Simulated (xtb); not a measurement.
# CH6BCl2P (SMILES C[B-]([PH3+])(Cl)Cl) at GFN2-xTB (GBSA ch2cl2, surface grid tight)

Wanted: a structure relaxation of CH6BCl2P. 

The calculation is run with xtb 6.7.1.

1 further run of the same task is left out (set aside as unsound or not needed).

## Step 1: The system as given

CH6BCl2P: 11 atoms, total charge 0, spin state singlet. SMILES: `C[B-]([PH3+])(Cl)Cl`. The shape was relaxed beforehand at GFN2-xTB. The run starts from this shape.

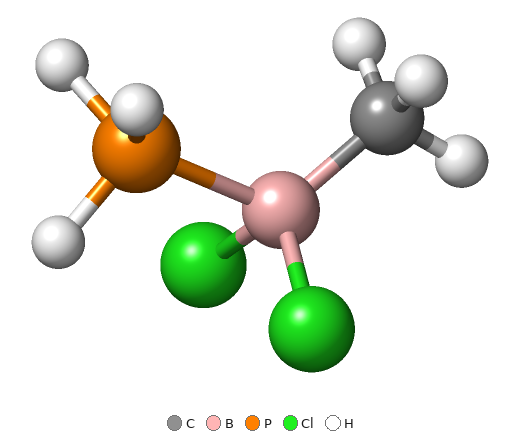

The structure, seen from a chosen angle (carbon grey, boron pink, phosphorus orange, chlorine green, hydrogen white).

## Step 2: A structure relaxation at GFN2-xTB (GBSA ch2cl2, surface grid tight)

File xtb.inp:

```
$gbsa
   gbsagrid=tight
$end
```

File mol.xyz:

```xyz
11

C     -1.54223100     0.34176400     0.40219400
B     -0.20623000     0.41077300    -0.47501500
P      1.35116100    -0.64526500     0.14252300
Cl    -0.30487100    -0.35642900    -2.15086900
Cl     0.66176200     2.03966900    -0.49012000
H     -1.37581100     0.69946600     1.41681200
H     -2.32914600     0.95743200    -0.02797300
H     -1.92979400    -0.67358600     0.46507200
H      2.02093500    -0.36870200     1.32121500
H      2.36773200    -0.43372200    -0.75440100
H      1.35169300    -2.02860000     0.17116300
```

On the command line:

```
$ xtb mol.xyz --gfn 2 --input xtb.inp --gbsa ch2cl2 --opt --chrg 0 > mol.out 2> xtb.err
```

Log:

```text
* xtb version 6.7.1
[...]
      * Solvation model:               GBSA
        Solvent                        ch2cl2
[...]
        Solvent mass                       8.4930E+01 g/mol
[...]
          :  # basis functions                  44          :
[...]
          :  # electrons                        32          :
[...]
          :  Hamiltonian                  GFN2-xTB          :
[...]
          :  net charge                          0          :
          :  unpaired electrons                  0          :
[...]
   *** convergence criteria satisfied after 14 iterations ***
[...]
   *** GEOMETRY OPTIMIZATION CONVERGED AFTER 8 ITERATIONS ***
[...]
   *** convergence criteria satisfied after 3 iterations ***
[...]
         ::                     SUMMARY                     ::
         :::::::::::::::::::::::::::::::::::::::::::::::::::::
         :: total energy             -18.118812919047 Eh    ::
         :: total w/o Gsasa/hb       -18.110626481769 Eh    ::
         :: gradient norm              0.000487132218 Eh/a0 ::
         :: HOMO-LUMO gap              5.319090361480 eV    ::
         ::.................................................::
         :: SCC energy               -18.221630014184 Eh    ::
         :: -> isotropic ES            0.076924884883 Eh    ::
         :: -> anisotropic ES         -0.003311368273 Eh    ::
         :: -> anisotropic XC          0.002746400751 Eh    ::
         :: -> dispersion             -0.008535570170 Eh    ::
         :: -> Gsolv                  -0.025097045395 Eh    ::
         ::    -> Gelec               -0.016910608117 Eh    ::
         ::    -> Gsasa               -0.012627266452 Eh    ::
         ::    -> Ghb                  0.000000000000 Eh    ::
         ::    -> Gshift               0.004440829173 Eh    ::
[...]
        16        2.0000           -0.4002546             -10.8915 (HOMO)
        17                         -0.2047817              -5.5724 (LUMO)
[...]
     #   Z          covCN         q      C6AA      α(0)
     1   6 C        3.684    -0.194    24.548     7.094
     2   5 B        3.466     0.373    16.000     6.656
     3  15 P        4.274     0.131   154.536    22.331
     4  17 Cl       1.053    -0.404   112.341    16.216
     5  17 Cl       1.053    -0.404   112.338    16.215
     6   1 H        0.925     0.052     2.297     2.370
     7   1 H        0.925     0.044     2.395     2.420
     8   1 H        0.925     0.052     2.297     2.370
     9   1 H        0.978     0.117     1.629     1.995
    10   1 H        0.978     0.115     1.652     2.008
    11   1 H        0.978     0.117     1.629     1.995
[...]
     #   Z sym  total        # sym  WBO       # sym  WBO       # sym  WBO
 ---------------------------------------------------------------------------
     1   6 C    3.987 --     2 B    0.997     7 H    0.979     6 H    0.977
                             8 H    0.977
     2   5 B    3.407 --     1 C    0.997     4 Cl   0.782     5 Cl   0.782
                             3 P    0.744
     3  15 P    3.735 --    10 H    0.926     9 H    0.915    11 H    0.915
                             2 B    0.744
     4  17 Cl   0.928 --     2 B    0.782
     5  17 Cl   0.928 --     2 B    0.782
     6   1 H    0.997 --     1 C    0.977
     7   1 H    0.998 --     1 C    0.979
     8   1 H    0.997 --     1 C    0.977
     9   1 H    0.986 --     3 P    0.915
    10   1 H    0.987 --     3 P    0.926
[...]
molecular dipole:
                 x           y           z       tot (Debye)
 q only:        1.362      -1.981       2.065
   full:        1.281      -1.729       1.749       7.049
molecular quadrupole (traceless):
[...]
          | TOTAL ENERGY              -18.118812919047 Eh   |
          | GRADIENT NORM               0.000487132218 Eh/α |
          | HOMO-LUMO GAP               5.319090361480 eV   |
           -------------------------------------------------
[...]
```

Standard error:

```text
normal termination of xtb
```

It also wrote xtbopt.xyz:

```text
11
 energy: -18.118812919047 gnorm: 0.000487132218 xtb: 6.7.1
C           -1.47469191342625        0.30480675340456        0.41588093313315
B           -0.16106562707044        0.41103034130103       -0.50138915441384
P            1.36988393920075       -0.64658095937886        0.13355682327920
Cl          -0.39528920881187       -0.24993514200305       -2.23799316780306
Cl           0.56724464172760        2.13448075300365       -0.58420066899381
H           -1.28285798607962        0.65314571011115        1.42946519931730
H           -2.29073959807162        0.90761683423435        0.02140523938365
H           -1.83684509649799       -0.72019753056939        0.47678465786288
H            1.89686496734289       -0.33044844882127        1.36178663036870
H            2.45337413680756       -0.51099976251477       -0.69395698995555
H            1.21932174487898       -2.01011854876739        0.19926149782140
```

It took 0.3 s on 1 thread of Intel Xeon at 2.50GHz (Skylake/Cascade Lake), shared host.

Steps, from the record of the run:

| step | energy from the first frame kept (eV) |
| --- | --- |
| 0 | 0.0000 |
| 1 | -0.0414 |
| 2 | -0.0524 |
| 3 | -0.0579 |
| 4 | -0.0595 |
| 5 | -0.0603 |
| 6 | -0.0604 |
| 7 | -0.0605 |

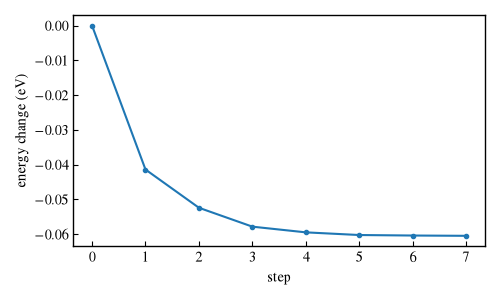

Energy along the run.

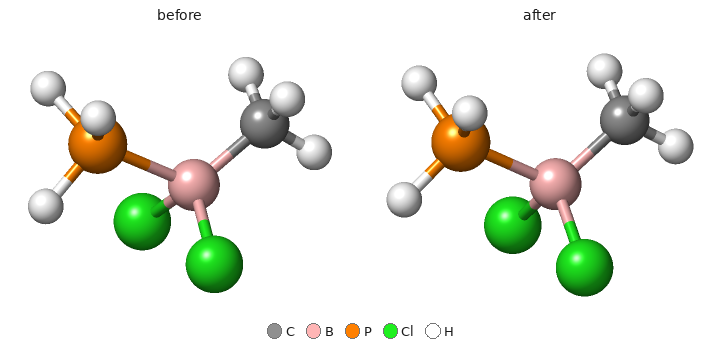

Before and after, at one scale.

After the run. Bond lengths: C1–B2 1.606 Å, B2–P3 1.966 Å, B2–Cl4 1.873 Å, B2–Cl5 1.873 Å, C1–H6 1.089 Å, C1–H7 1.089 Å, C1–H8 1.089 Å, P3–H9 1.373 Å, P3–H10 1.370 Å, P3–H11 1.373 Å. Some angles: C1–B2–P3 114.6°, C1–B2–Cl4 113.8°, C1–B2–Cl5 113.8°, P3–B2–Cl4 101.9°, P3–B2–Cl5 101.9°, Cl4–B2–Cl5 109.4°, B2–C1–H6 111.5°, B2–C1–H7 111.7°, B2–C1–H8 111.5°, B2–P3–H9 117.6°.

## Step 3: What came out

At GFN2-xTB (GBSA ch2cl2, surface grid tight):

| quantity | value |
| --- | --- |
| total energy at the end | -18.11881 Eh |
| dipole moment | 7.05 D |
| HOMO energy | -10.89 eV |
| LUMO energy | -5.57 eV |
| HOMO–LUMO gap | 5.32 eV |
| dispersion energy | -22.41 kJ/mol |
| solvent term in the energy | -65.9 kJ/mol |
| mean polarisability (D4 model) | 81.7 bohr³ |

**Reading.** At the final geometry: Bond lengths: C1–B2 1.606 Å, B2–P3 1.966 Å, B2–Cl4 1.873 Å, B2–Cl5 1.873 Å, C1–H6 1.089 Å, C1–H7 1.089 Å, C1–H8 1.089 Å, P3–H9 1.373 Å, P3–H10 1.370 Å, P3–H11 1.373 Å. Some angles: C1–B2–P3 114.6°, C1–B2–Cl4 113.8°, C1–B2–Cl5 113.8°, P3–B2–Cl4 101.9°, P3–B2–Cl5 101.9°, Cl4–B2–Cl5 109.4°, B2–C1–H6 111.5°, B2–C1–H7 111.7°, B2–C1–H8 111.5°, B2–P3–H9 117.6°. The optimisation took 8 steps and changed the energy by -0.061 eV. Mulliken charges run from -0.40 on Cl4 to +0.37 on B2.
